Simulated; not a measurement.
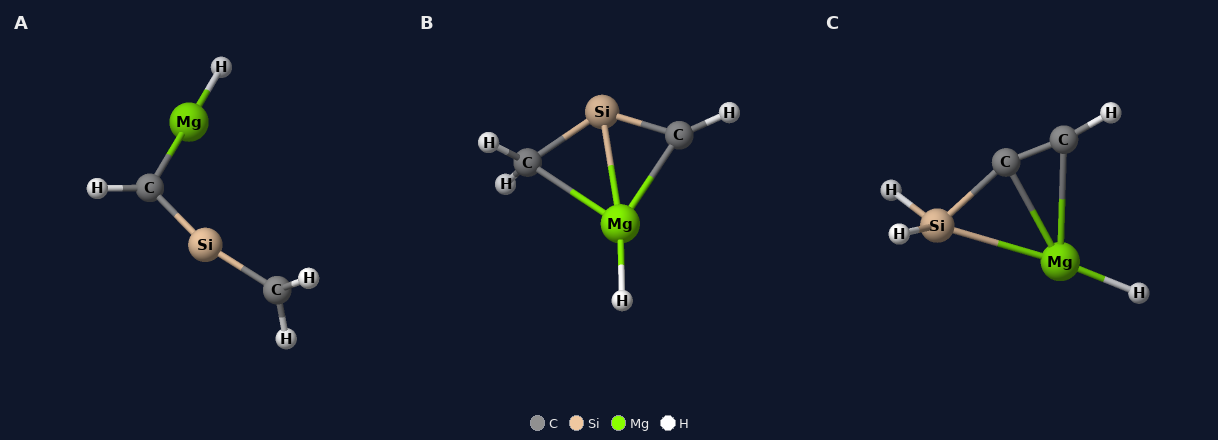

3 stationary structures of one formula. Geometries: PBE0-D4/def2-TZVP. Electronic energies: RHF-CCSD(T) (frozen core)/def2-TZVPP, without zero-point energy. No frequency run is at hand to confirm each as a minimum. Each is one conformer, not always the lowest.

### Rank them by energy, lowest first.

C is lowest (Cs); B lies 96.0 kJ/mol above it (Cs), A lies 113.4 kJ/mol above it (Cs).

Time and hardware: 3 timed runs behind this (CCSD(T)/def2-TZVPP; inputs of 8 atoms) took 65 to 77 s of wall time each, on 2 threads of Arm Neoverse V1. The hosts were shared, and the program was a development build.
